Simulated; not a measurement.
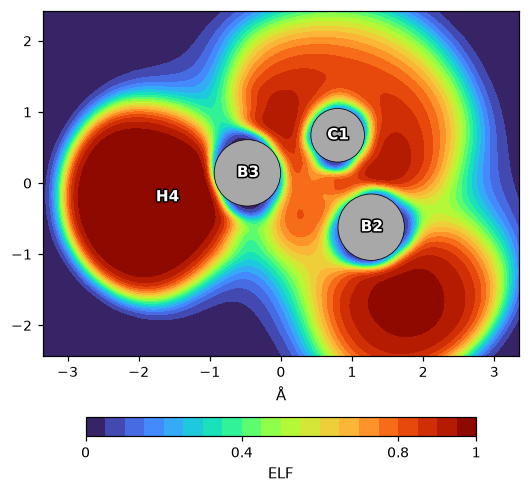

*CHB2 (doublet). ELF on the molecular plane. Grey discs cover the atomic cores.*

Geometry: PBE0-D4/def2-TZVP.

Level of theory: isolated molecule in a Gaussian basis; Kohn-Sham density functional theory, functional PBE0.

### Read the bonding off the picture.

Atoms in the plane: C, B and H.
C–B (1.38 Å): the ELF peaks at about 0.85 between the atoms; a covalent bond.
B–H (1.18 Å): the ELF climbs to about 1 towards the hydrogen, as it does in any bond to H; a covalent bond by its length.
The ELF also peaks beside B2, away from the bonds: non-bonding electrons, paired or unpaired.

The run behind this (4 atoms in its input) took 1.7 s of wall time on 2 threads of Intel Xeon Platinum 8375C (Ice Lake). The host was shared with other jobs. The program was a development build.
